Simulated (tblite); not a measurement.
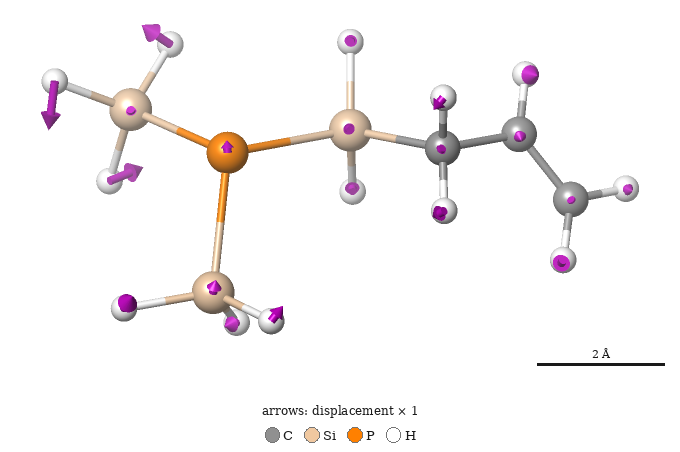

A relaxation of C3H13PSi3. The starting structure is drawn; purple arrows show the displacements, at their true length. The two geometries are superimposed by the best rigid fit.

A ball-and-stick model, seen from a free direction.

Method: GFN2-xTB geometry optimisation, gas phase (tblite 0.8.0). 

Q: What did the optimiser do to the structure, and how much energy did it gain?

A: The energy falls by 32.8 kJ/mol in 128 geometry steps. The atom that moves furthest after the best rigid fit is an H atom (0.80 Å). Largest moves by element: H 0.80 Å, Si 0.25 Å, P 0.20 Å, C 0.17 Å. Among the contacts that change: C–Si 1.861 → 1.908 Å, C–C 1.516 → 1.484 Å, C–H 1.107 → 1.076 Å, P–Si 2.206 → 2.229 Å. Bond angles that change, for instance: P–Si–H 103.8° → 113.0°, C–C–C 116.3° → 124.8°, P–Si–H 105.0° → 113.5°. Among other motions, groups turn about P–Si by about 35°. Cost: 1.4 s on 1 thread of Intel(R) Xeon(R) 6975P-C, with other jobs on the host.
